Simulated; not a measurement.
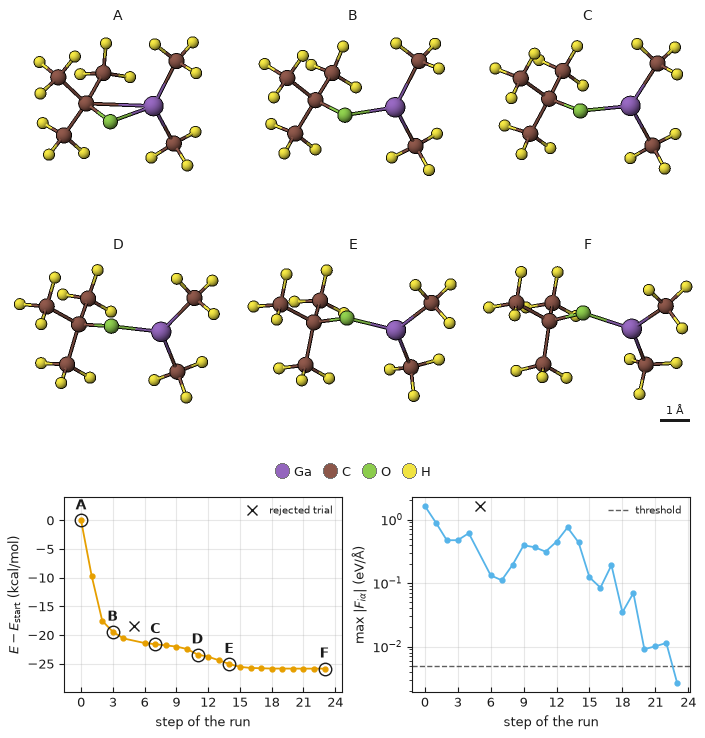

Frames of a relaxation of C$_{6}$H$_{15}$GaO (started from a transition state, displaced along its imaginary mode), marked on the history of the run. Style: ball-and-stick. Shown at a tilt.

The calculation used an electronic-structure code, RKS PBE0-D4/def2-TZVP.

Input
```yaml
crystal:
  periodic: [false, false, false]
  atoms:
    - {symbol: Ga, position_ang: [-1.388598, 0.029215, 0.084158]}
    - {symbol: C, position_ang: [0.725600, -1.010475, -0.533967]}
    - {symbol: C, position_ang: [-2.087711, 0.709107, -1.613014]}
    - {symbol: C, position_ang: [-2.030038, -1.359094, 1.307200]}
    - {symbol: O, position_ang: [-0.182661, 1.117630, 0.864730]}
    - {symbol: C, position_ang: [0.907230, 0.444463, 0.277803]}
    - {symbol: C, position_ang: [1.587560, 1.435389, -0.694304]}
    - {symbol: C, position_ang: [1.878204, 0.042806, 1.405126]}
    - {symbol: H, position_ang: [-0.089185, -1.274994, -1.288376]}
    - {symbol: H, position_ang: [1.625967, -1.009675, -1.165122]}
    - {symbol: H, position_ang: [0.755186, -1.879058, 0.141926]}
    - {symbol: H, position_ang: [-1.317616, 1.170734, -2.233947]}
    - {symbol: H, position_ang: [-2.626890, -0.035026, -2.197195]}
    - {symbol: H, position_ang: [-2.788854, 1.495819, -1.320369]}
    - {symbol: H, position_ang: [-2.348597, -2.284818, 0.831362]}
    - {symbol: H, position_ang: [-1.293151, -1.574303, 2.082438]}
    - {symbol: H, position_ang: [-2.899576, -0.907936, 1.795244]}
    - {symbol: H, position_ang: [1.848524, 2.379615, -0.194327]}
    - {symbol: H, position_ang: [0.896162, 1.684537, -1.501940]}
    - {symbol: H, position_ang: [2.498028, 1.007442, -1.118712]}
    - {symbol: H, position_ang: [2.254881, 0.913684, 1.958356]}
    - {symbol: H, position_ang: [1.348301, -0.590472, 2.119367]}
    - {symbol: H, position_ang: [2.727336, -0.504689, 0.993862]}
basis:
  gaussian: {orbitals: def2-TZVP}
hamiltonian: {xc: pbe0, dispersion: d4}
relax: {f_tol: 0.005, max_steps: 200}
```

Launched with:
```bash
dft run in.yaml --threads 4 --pin off --events-out ev --progress --plain --max-ram 46080MiB --backend cuda --devices 0, --max-vram 37GiB
```

**Describe the path.**

The atom that moves furthest after the best rigid fit is O5 (1.40 Å). Largest moves by element: O 1.40 Å, H 1.28 Å, C 1.06 Å, Ga 0.38 Å. Near-neighbour distances that change, for instance: Ga1–C2 2.436 → 3.460 Å, Ga1–H9 2.296 → 3.156 Å, Ga1–C6 2.341 → 2.916 Å, C2–C6 1.676 → 1.525 Å. Bond angles that change, for instance: Ga1–O5–C6 92.8° → 130.4°, C6–C2–H9 126.8° → 110.8°, C2–C6–O5 122.2° → 109.9°. Among other motions, groups turn about Ga1–O5 by about 85°, O5–C6 by about 60°, Ga1–C4 by about 25°. Over 22 accepted moves (23 points after the start) the energy falls by 25.8 kcal/mol. Largest force component: 1.6 eV/Å at the start, 0.0026 eV/Å at the end. The line search rejected the trial step at point 5 of the run, counted from 0. The run took about 40 s of wall time on a shared GPU. From step 0 to 3: H9 moves most (0.48 Å), energy −19.4 kcal/mol. From step 3 to 7: H9 moves most (0.37 Å), energy −2.17 kcal/mol. From step 7 to 11: H16 moves most (0.52 Å), energy −1.80 kcal/mol. From step 11 to 14: H12 moves most (0.44 Å), energy −1.66 kcal/mol. From step 14 to 23: H12 moves most (0.45 Å), energy −0.80 kcal/mol.

Hardware used: one NVIDIA H100 GPU, with 4 threads of AMD EPYC 7R13. The host and GPU were shared with other jobs. The program was a development build.
